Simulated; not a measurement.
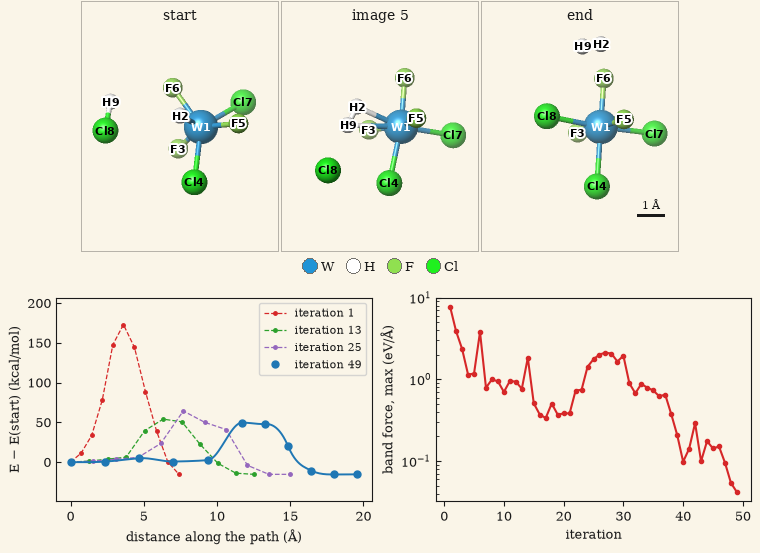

NEB run on WH2Cl3F3, made up at the start of WHCl$_{2}$F$_{3}$ and HCl. Images are numbered from 0 (start) to 10 (end). The plot follows the band through its iterations. Style: ball-and-stick. Shown from a free direction.

Level of theory: RKS BHLYP-D4/def2-SVP. Set-up: 9 movable images; climbing image; force threshold 0.05 eV/Å; iteration limit 52; starting path through a guess of the saddle point.

Question: Judge this run.

Answer: The run is converged, with reservations. The band converged in 49 iterations. The largest component of the band force went from 7.7 to 0.042 eV/Å. The climbing image converged on the top of the path. Its vibrational analysis gives one imaginary mode (513i cm⁻¹), as a transition state must have. The first iteration put the highest image at 173.1 kcal/mol. The energy climbs by 49.8 kcal/mol to image 5 and then falls by 65.1 kcal/mol, so the end point sits at −15.3 kcal/mol. Image 9 lies below both ends, at −15.5 kcal/mol, which points to an intermediate minimum that so few images don't resolve.

Limits of the set-up: the start holds two separate molecules, 2.4 Å apart at their closest, whose relative position is a soft coordinate.

Cost: 23 min on 4 threads of AMD EPYC 7B13 (Zen 3), with other jobs on the host, peak memory 0.52 GiB.
